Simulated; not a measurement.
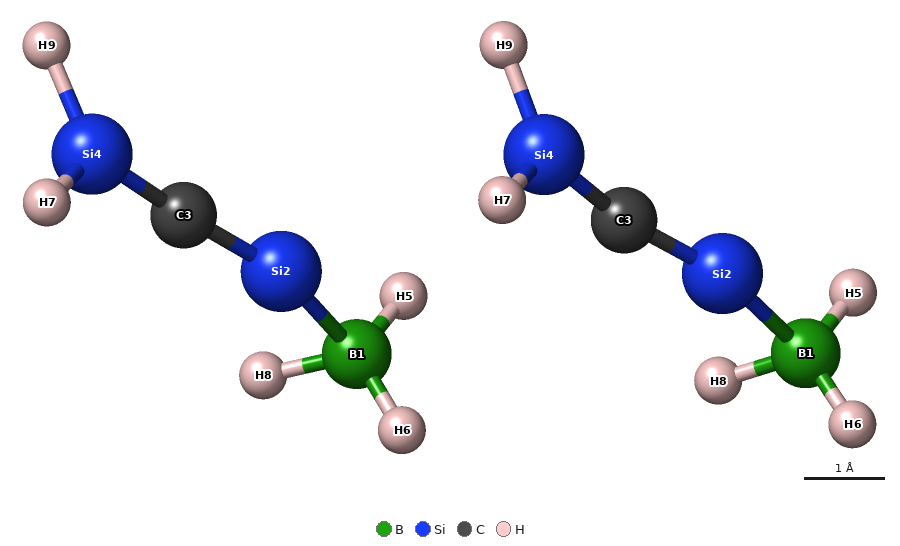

Two geometries of CH5BSi2, drawn at one scale. One is the start of a relaxation, the other its converged end. A ball-and-stick model, seen from a free direction.

Theory: RKS PBE0-D4/def2-TZVP. (force threshold 0.005 eV/Å; at most 200 steps)

### Which of the two is the end point?

The right one is the relaxed one. The atom that moves furthest after the best rigid fit is C3 (0.15 Å). Largest moves by element: C 0.15 Å, Si 0.12 Å, H 0.11 Å, B 0.02 Å. Among the contacts that change: Si2–C3 1.676 → 1.650 Å, B1–H8 1.260 → 1.236 Å, C3–Si4 1.703 → 1.679 Å, B1–H5 1.219 → 1.200 Å. Bond angles that change, for instance: Si2–C3–Si4 175.5° → 168.4°, Si2–B1–H8 82.2° → 84.8°. After 11 geometry steps the energy has fallen by 1.10 kcal/mol. Largest force component: 0.83 eV/Å at the start, 0.0025 eV/Å at the end.

The PBE0-D4/def2-TZVP run behind this (9 atoms in its input) took 38 s on 2 threads of Arm Neoverse V2. Command: `dft run in.yaml --threads 2 --pin off --events-out ev --progress --plain --max-ram 4352MiB`. The host was shared, and the program was a development build.
